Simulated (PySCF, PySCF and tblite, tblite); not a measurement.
# C6H12O: a path driven as ring inversion, and NMR exchange, part 2 of 2

PySCF and tblite. Atoms count from 0. Earlier steps stand in the parts before.

## 9. The path in numbers

What the job is given:

```
{"job": {"smiles": "COC1CCCC1", "charge": 0, "mult": 1, "motion": "ring", "what": "5-membered ring", "atoms": [2, 3, 4, 5, 6], "ring": [2, 3, 4, 5, 6], "study": "path", "level": {"kind": "nmr", "xc": "PBE0", "basis": "pcSseg-1"}, "fields": [100, 270, 500], "first": 3, "seed": 375, "kind": "path"}, "charge": 0, "multiplicity": 1}
C     -2.622014    -0.663470     0.000173
O     -1.310322    -0.926496    -0.418474
C     -0.451824     0.198890    -0.404542
C      0.092140     0.536773     1.002863
C      1.538924     0.046037     1.003641
C      1.991781     0.298449    -0.430539
C      0.784988    -0.142453    -1.255193
H     -2.664852    -0.326927     1.043043
H     -3.093837     0.101159    -0.631222
H     -3.169917    -1.599038    -0.096041
H     -0.997330     1.061061    -0.818811
H     -0.502377     0.055343     1.777819
H      0.059366     1.615191     1.162826
H      1.566969    -1.023586     1.213620
H      2.152533     0.563189     1.740176
H      2.180503     1.363440    -0.578241
H      2.894181    -0.251618    -0.692119
H      0.749586     0.327396    -2.236110
H      0.791700    -1.224090    -1.390329
```

The log of the run:

```text
stationary points (kcal/mol above the start)
  n  kind          group   xTB      DFT    lowest mode
  0  minimum      C1       0.00     0.00      37.7
  1  saddle       C1       1.39    -0.04     -72.8
  2  minimum      C1      -0.15     0.19      47.4

GFN2-xTB energies: T/K, barrier G, reaction G (kcal/mol), k forward, k back (1/s)
 150.00     1.38    -0.10   3.07e+10   2.23e+10
 200.00     1.46    -0.08   1.07e+11   8.64e+10
 250.00     1.55    -0.07   2.29e+11   1.98e+11
 298.15     1.66    -0.06   3.78e+11    3.4e+11
 350.00     1.79    -0.05   5.59e+11    5.2e+11
 400.00     1.92    -0.04   7.44e+11   7.08e+11
 500.00     2.22    -0.02   1.12e+12    1.1e+12

PBE0/pcSseg-1 + D3(BJ) energies: T/K, barrier G, reaction G (kcal/mol), k forward, k back (1/s)
 150.00    -0.05     0.25    3.7e+12   8.52e+12
 200.00     0.03     0.26   3.88e+12   7.45e+12
 250.00     0.12     0.27   4.06e+12   6.99e+12
 298.15     0.23     0.28   4.21e+12   6.77e+12
 350.00     0.36     0.29   4.36e+12   6.64e+12
 400.00     0.49     0.30   4.48e+12   6.58e+12
 500.00     0.79     0.33    4.7e+12   6.54e+12
```

Barriers by level (kcal/mol; entropies in cal/(mol K)). Zero-point and thermal terms come from xTB in every row. ΔG‡ leaves symmetry out; the rate counts one path; effective ΔG‡, where given, is the barrier that would give that rate by Eyring's equation alone:

```tsv
level	ΔE‡	with zero-point	ΔH‡	ΔS‡	ΔG‡ (298 K)	ΔE of reaction	k at 298 K (1/s)	effective ΔG‡
GFN2-xTB	1.39	1.25	0.84	-2.8	1.66	-0.15	3.8e+11	1.66
PBE0/pcSseg-1 + D3(BJ)	-0.04	-0.18	-0.59	-2.8	0.23	0.19	–	–
```

Where the barrier is not positive, the rates in the log have no meaning.

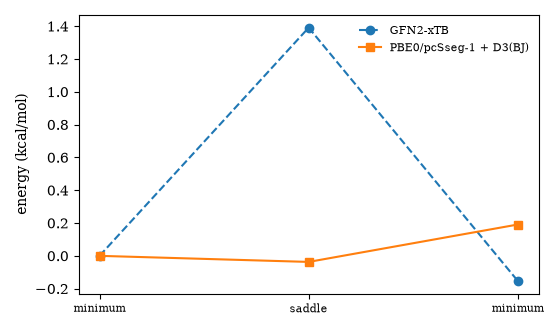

The xTB stationary points, at both levels.

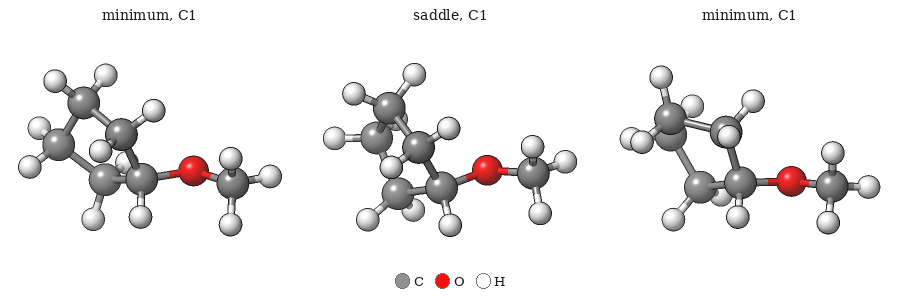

The stationary points in order.

## 10. Shieldings, start: OPBE/pcSseg-1

What the job is given:

```
{"job": {"kind": "nmr", "xc": "OPBE", "basis": "pcSseg-1", "pop": false}, "charge": 0, "multiplicity": 1}
C     -2.622014    -0.663470     0.000173
O     -1.310322    -0.926496    -0.418474
C     -0.451824     0.198890    -0.404542
C      0.092140     0.536773     1.002863
C      1.538924     0.046037     1.003641
C      1.991781     0.298449    -0.430539
C      0.784988    -0.142453    -1.255193
H     -2.664852    -0.326927     1.043043
H     -3.093837     0.101159    -0.631222
H     -3.169917    -1.599038    -0.096041
H     -0.997330     1.061061    -0.818811
H     -0.502377     0.055343     1.777819
H      0.059366     1.615191     1.162826
H      1.566969    -1.023586     1.213620
H      2.152533     0.563189     1.740176
H      2.180503     1.363440    -0.578241
H      2.894181    -0.251618    -0.692119
H      0.749586     0.327396    -2.236110
H      0.791700    -1.224090    -1.390329
```

The log of the run:

```text
coarse grid: 15048 points
cycle   1  E = -310.7429542498  dE =  5.595e-01  |g| = 6.913e-01  |ddm| = 3.727e+00
cycle   2  E = -310.5062832147  dE =  2.367e-01  |g| = 1.250e+00  |ddm| = 2.339e+00
cycle   3  E = -310.8539822183  dE = -3.477e-01  |g| = 1.537e-01  |ddm| = 1.738e+00
cycle   4  E = -310.8581133090  dE = -4.131e-03  |g| = 6.596e-02  |ddm| = 1.759e-01
cycle   5  E = -310.8589963640  dE = -8.831e-04  |g| = 1.357e-02  |ddm| = 6.130e-02
cycle   6  E = -310.8590302744  dE = -3.391e-05  |g| = 5.521e-03  |ddm| = 1.679e-02
cycle   7  E = -310.8590371619  dE = -6.887e-06  |g| = 9.003e-04  |ddm| = 4.839e-03
final grid: 142920 points
cycle   8  E = -310.8962824506  dE = -1.147e-04  |g| = 2.722e-02  |ddm| = 6.388e-02
cycle   9  E = -310.8959020574  dE =  3.804e-04  |g| = 5.297e-02  |ddm| = 5.851e-02
cycle  10  E = -310.8964172791  dE = -5.152e-04  |g| = 3.017e-03  |ddm| = 4.161e-02
cycle  11  E = -310.8964195659  dE = -2.287e-06  |g| = 4.833e-04  |ddm| = 3.846e-03
cycle  12  E = -310.8964196133  dE = -4.749e-08  |g| = 1.589e-04  |ddm| = 5.796e-04
cycle  13  E = -310.8964196184  dE = -5.014e-09  |g| = 6.361e-05  |ddm| = 1.988e-04
cycle  14  E = -310.8964196193  dE = -9.757e-10  |g| = 1.090e-05  |ddm| = 6.065e-05
converged SCF energy = -310.8964196193

GIAO shielding tensors (ppm)
atom      isotropic    diamagn.    paramagn.     s11        s22        s33       span
  0 C      128.451     244.338    -115.886     95.531    105.623    184.200     88.669
  1 O      275.340     396.407    -121.068    239.107    267.712    319.199     80.092
  2 C      102.236     246.722    -144.486     72.245     91.607    142.856     70.610
  3 C      154.579     248.630     -94.051    140.637    152.797    170.304     29.667
  4 C      158.205     247.905     -89.700    136.211    165.611    172.794     36.583
  5 C      157.280     249.328     -92.048    133.129    165.939    172.771     39.642
  6 C      149.647     247.173     -97.527    121.275    155.948    171.716     50.441
  7 H       28.201      29.760      -1.560     24.022     26.490     34.091     10.070
  8 H       28.503      28.830      -0.327     24.537     26.161     34.810     10.273
  9 H       27.948      28.279      -0.331     23.982     25.293     34.571     10.589
 10 H       27.800      33.066      -5.266     25.527     27.099     30.773      5.246
 11 H       29.679      31.718      -2.040     24.739     29.170     35.127     10.388
 12 H       30.298      31.826      -1.527     25.364     28.583     36.948     11.584
 13 H       30.085      30.821      -0.736     25.979     27.883     36.392     10.414
 14 H       29.974      29.727       0.247     25.173     27.380     37.369     12.196
 15 H       30.415      30.564      -0.149     25.950     28.028     37.268     11.317
 16 H       29.858      29.388       0.470     25.323     27.051     37.200     11.877
 17 H       29.395      30.403      -1.008     24.948     27.864     35.373     10.425
 18 H       30.051      31.009      -0.958     25.403     29.590     35.159      9.756
```

Run time: 28 s. Hardware: 1 thread of Arm Neoverse V2, shared host; peak memory 0.63 GiB.

In short: HOMO -5.53 eV, LUMO 0.80 eV; dipole 1.06 D.

## 11. Single-point energy, saddle of leg 1: OPBE/pcSseg-1

What the job is given:

```
{"job": {"kind": "sp", "xc": "OPBE", "basis": "pcSseg-1", "pop": false}, "charge": 0, "multiplicity": 1}
C     -2.353423    -1.006118     0.087234
O     -1.050790    -0.940359    -0.423631
C     -0.500777     0.362166    -0.472683
C      0.024893     0.855377     0.881570
C      1.379198     0.156937     1.049760
C      1.851410    -0.208007    -0.370510
C      0.768533     0.308480    -1.323495
H     -2.401762    -0.720888     1.144989
H     -3.035771    -0.358096    -0.479387
H     -2.671852    -2.042107    -0.015257
H     -1.250916     1.052738    -0.890903
H     -0.658555     0.629094     1.698304
H      0.150397     1.937630     0.831676
H      1.260201    -0.746089     1.647180
H      2.091949     0.803773     1.560317
H      2.821027     0.232037    -0.600482
H      1.939657    -1.288740    -0.467731
H      1.004581     1.313998    -1.672352
H      0.632000    -0.341826    -2.184599
```

The log of the run:

```text
coarse grid: 15048 points
cycle   1  E = -310.7414326664  dE =  5.578e-01  |g| = 6.952e-01  |ddm| = 3.730e+00
cycle   2  E = -310.4828600173  dE =  2.586e-01  |g| = 1.291e+00  |ddm| = 2.401e+00
cycle   3  E = -310.8536868712  dE = -3.708e-01  |g| = 1.543e-01  |ddm| = 1.812e+00
cycle   4  E = -310.8578465801  dE = -4.160e-03  |g| = 6.691e-02  |ddm| = 1.796e-01
cycle   5  E = -310.8587501619  dE = -9.036e-04  |g| = 1.438e-02  |ddm| = 6.320e-02
cycle   6  E = -310.8587883164  dE = -3.815e-05  |g| = 5.508e-03  |ddm| = 1.700e-02
cycle   7  E = -310.8587951142  dE = -6.798e-06  |g| = 8.662e-04  |ddm| = 4.928e-03
final grid: 142920 points
cycle   8  E = -310.8958889148  dE = -1.385e-04  |g| = 2.655e-02  |ddm| = 6.736e-02
cycle   9  E = -310.8955478674  dE =  3.410e-04  |g| = 5.064e-02  |ddm| = 5.594e-02
cycle  10  E = -310.8960173901  dE = -4.695e-04  |g| = 3.162e-03  |ddm| = 3.936e-02
cycle  11  E = -310.8960198855  dE = -2.495e-06  |g| = 5.473e-04  |ddm| = 4.173e-03
cycle  12  E = -310.8960199447  dE = -5.926e-08  |g| = 2.004e-04  |ddm| = 7.009e-04
cycle  13  E = -310.8960199528  dE = -8.018e-09  |g| = 7.640e-05  |ddm| = 2.501e-04
cycle  14  E = -310.8960199542  dE = -1.413e-09  |g| = 1.279e-05  |ddm| = 7.342e-05
cycle  15  E = -310.8960199542  dE = -3.661e-11  |g| = 4.051e-06  |ddm| = 1.670e-05
converged SCF energy = -310.8960199542
```

Run time: 22 s. Hardware: 1 thread of Arm Neoverse V2, shared host; peak memory 0.48 GiB.

This run: HOMO -5.58 eV, LUMO 0.73 eV; dipole 1.08 D.

## 12. Shieldings, end: OPBE/pcSseg-1

What the job is given:

```
{"job": {"kind": "nmr", "xc": "OPBE", "basis": "pcSseg-1", "pop": false}, "charge": 0, "multiplicity": 1}
C     -2.596249    -0.698692    -0.113060
O     -1.312021    -0.849481    -0.655609
C     -0.449270     0.244737    -0.414019
C      0.037994     0.320631     1.050097
C      1.536857     0.593311     0.955285
C      1.952642    -0.206832    -0.275045
C      0.820493     0.060880    -1.266678
H     -2.577237    -0.650878     0.982059
H     -3.082398     0.209310    -0.493976
H     -3.167685    -1.571377    -0.424091
H     -0.974500     1.172739    -0.692603
H     -0.129230    -0.652784     1.514747
H     -0.489878     1.078857     1.627415
H      2.070322     0.293755     1.856432
H      1.713720     1.656916     0.785184
H      2.924296     0.092070    -0.665373
H      1.988353    -1.268142    -0.027551
H      1.021103     0.967972    -1.836284
H      0.672131    -0.761562    -1.963226
```

The log of the run:

```text
coarse grid: 15048 points
cycle   1  E = -310.7438046848  dE =  5.596e-01  |g| = 6.901e-01  |ddm| = 3.735e+00
cycle   2  E = -310.5128183835  dE =  2.310e-01  |g| = 1.240e+00  |ddm| = 2.295e+00
cycle   3  E = -310.8545162517  dE = -3.417e-01  |g| = 1.506e-01  |ddm| = 1.696e+00
cycle   4  E = -310.8584541985  dE = -3.938e-03  |g| = 6.549e-02  |ddm| = 1.688e-01
cycle   5  E = -310.8593257041  dE = -8.715e-04  |g| = 1.350e-02  |ddm| = 6.021e-02
cycle   6  E = -310.8593596412  dE = -3.394e-05  |g| = 5.362e-03  |ddm| = 1.678e-02
cycle   7  E = -310.8593661341  dE = -6.493e-06  |g| = 9.044e-04  |ddm| = 4.731e-03
final grid: 142920 points
cycle   8  E = -310.8958902612  dE = -1.234e-04  |g| = 2.582e-02  |ddm| = 6.609e-02
cycle   9  E = -310.8955517207  dE =  3.385e-04  |g| = 5.002e-02  |ddm| = 5.347e-02
cycle  10  E = -310.8960118790  dE = -4.602e-04  |g| = 2.869e-03  |ddm| = 3.787e-02
cycle  11  E = -310.8960139397  dE = -2.061e-06  |g| = 4.717e-04  |ddm| = 3.630e-03
cycle  12  E = -310.8960139851  dE = -4.546e-08  |g| = 1.539e-04  |ddm| = 5.619e-04
cycle  13  E = -310.8960139898  dE = -4.662e-09  |g| = 6.138e-05  |ddm| = 1.897e-04
cycle  14  E = -310.8960139907  dE = -9.092e-10  |g| = 1.013e-05  |ddm| = 5.858e-05
converged SCF energy = -310.8960139907

GIAO shielding tensors (ppm)
atom      isotropic    diamagn.    paramagn.     s11        s22        s33       span
  0 C      129.367     244.625    -115.258     96.787    107.461    183.853     87.066
  1 O      268.509     396.241    -127.732    228.768    250.957    325.803     97.035
  2 C      102.544     247.025    -144.481     71.163     93.116    143.352     72.189
  3 C      151.229     249.520     -98.290    133.947    150.964    168.777     34.829
  4 C      156.089     248.487     -92.398    129.513    165.858    172.897     43.384
  5 C      158.241     248.151     -89.910    137.583    165.117    172.025     34.442
  6 C      149.823     247.285     -97.462    120.680    156.885    171.904     51.225
  7 H       28.239      29.795      -1.556     24.083     26.534     34.101     10.018
  8 H       28.569      28.909      -0.340     24.861     26.144     34.702      9.841
  9 H       28.006      28.265      -0.259     23.984     25.487     34.546     10.562
 10 H       27.727      32.968      -5.241     25.501     27.113     30.566      5.065
 11 H       30.186      32.018      -1.833     25.435     29.946     35.177      9.741
 12 H       29.495      31.679      -2.184     24.872     28.662     34.952     10.081
 13 H       29.717      29.638       0.079     24.987     27.072     37.091     12.105
 14 H       30.266      30.702      -0.436     25.842     27.995     36.960     11.118
 15 H       30.026      29.364       0.662     25.429     27.302     37.346     11.918
 16 H       30.023      30.639      -0.616     26.074     27.766     36.230     10.156
 17 H       29.711      30.693      -0.982     24.774     28.369     35.990     11.216
 18 H       29.750      30.544      -0.794     25.415     28.635     35.199      9.784
```

It took 29 s on 1 thread of Arm Neoverse V2, shared host; peak memory 0.64 GiB.

This run: HOMO -5.50 eV, LUMO 0.81 eV; dipole 1.09 D.

## 13. Second level: OPBE/pcSseg-1 + D3(BJ)

Changed since step 9:

```diff
@@ -1,2 +1,2 @@
-{"job": {"smiles": "COC1CCCC1", "charge": 0, "mult": 1, "motion": "ring", "what": "5-membered ring", "atoms": [2, 3, 4, 5, 6], "ring": [2, 3, 4, 5, 6], "study": "path", "level": {"kind": "nmr", "xc": "PBE0", "basis": "pcSseg-1"}, "fields": [100, 270, 500], "first": 3, "seed": 375, "kind": "path"}, "charge": 0, "multiplicity": 1}
+{"job": {"smiles": "COC1CCCC1", "charge": 0, "mult": 1, "motion": "ring", "what": "5-membered ring", "atoms": [2, 3, 4, 5, 6], "ring": [2, 3, 4, 5, 6], "study": "path", "level": {"kind": "nmr", "xc": "OPBE", "basis": "pcSseg-1", "wide": true}, "fields": [100, 270, 500], "first": 3, "seed": 375, "kind": "pathvar"}, "charge": 0, "multiplicity": 1}
 C     -2.622014    -0.663470     0.000173
```

The log of the run:

```text
stationary points (kcal/mol above the start)
  n  kind          group   xTB      DFT    lowest mode
  0  minimum      C1       0.00     0.00      37.7
  1  saddle       C1       1.39     0.05     -72.8
  2  minimum      C1      -0.15     0.10      47.4

GFN2-xTB energies: T/K, barrier G, reaction G (kcal/mol), k forward, k back (1/s)
 150.00     1.38    -0.10   3.07e+10   2.23e+10
 200.00     1.46    -0.08   1.07e+11   8.64e+10
 250.00     1.55    -0.07   2.29e+11   1.98e+11
 298.15     1.66    -0.06   3.78e+11    3.4e+11
 350.00     1.79    -0.05   5.59e+11    5.2e+11
 400.00     1.92    -0.04   7.44e+11   7.08e+11
 500.00     2.22    -0.02   1.12e+12    1.1e+12

PBE0/pcSseg-1 + D3(BJ) energies: T/K, barrier G, reaction G (kcal/mol), k forward, k back (1/s)
 150.00    -0.05     0.25    3.7e+12   8.52e+12
 200.00     0.03     0.26   3.88e+12   7.45e+12
 250.00     0.12     0.27   4.06e+12   6.99e+12
 298.15     0.23     0.28   4.21e+12   6.77e+12
 350.00     0.36     0.29   4.36e+12   6.64e+12
 400.00     0.49     0.30   4.48e+12   6.58e+12
 500.00     0.79     0.33    4.7e+12   6.54e+12

OPBE/pcSseg-1 + D3(BJ) energies: T/K, barrier G, reaction G (kcal/mol), k forward, k back (1/s)
 150.00     0.04     0.16   2.74e+12   4.75e+12
 200.00     0.12     0.17    3.1e+12   4.81e+12
 250.00     0.21     0.19   3.39e+12   4.92e+12
 298.15     0.32     0.20   3.62e+12   5.05e+12
 350.00     0.45     0.21   3.83e+12   5.17e+12
 400.00     0.58     0.22   4.01e+12   5.28e+12
 500.00     0.88     0.24   4.29e+12   5.49e+12
```

Barriers by level (kcal/mol; entropies in cal/(mol K)). Zero-point and thermal terms come from xTB in every row. ΔG‡ leaves symmetry out; the rate counts one path; effective ΔG‡, where given, is the barrier that would give that rate by Eyring's equation alone:

```tsv
level	ΔE‡	with zero-point	ΔH‡	ΔS‡	ΔG‡ (298 K)	ΔE of reaction	k at 298 K (1/s)	effective ΔG‡
GFN2-xTB	1.39	1.25	0.84	-2.8	1.66	-0.15	3.8e+11	1.66
PBE0/pcSseg-1 + D3(BJ)	-0.04	-0.18	-0.59	-2.8	0.23	0.19	–	–
OPBE/pcSseg-1 + D3(BJ)	0.05	-0.09	-0.50	-2.8	0.32	0.11	–	–
```

Where the barrier is not positive, the rates in the log have no meaning.

## 14. What came out

What follows sums up all 2 parts.

```
                              quantity                                                     value
                    barrier (GFN2-xTB)                                          ΔE‡ 1.4 kcal/mol
xTB's saddle at PBE0/pcSseg-1 + D3(BJ)  0.0 kcal/mol from the start, -0.2 with zero-point energy
```

**Reading.** On the xTB geometries PBE0/pcSseg-1 + D3(BJ) finds no proper saddle: the saddle lies below the start, so these points are not stationary on its surface, or the level is too crude. No rate or coalescence follows from it.
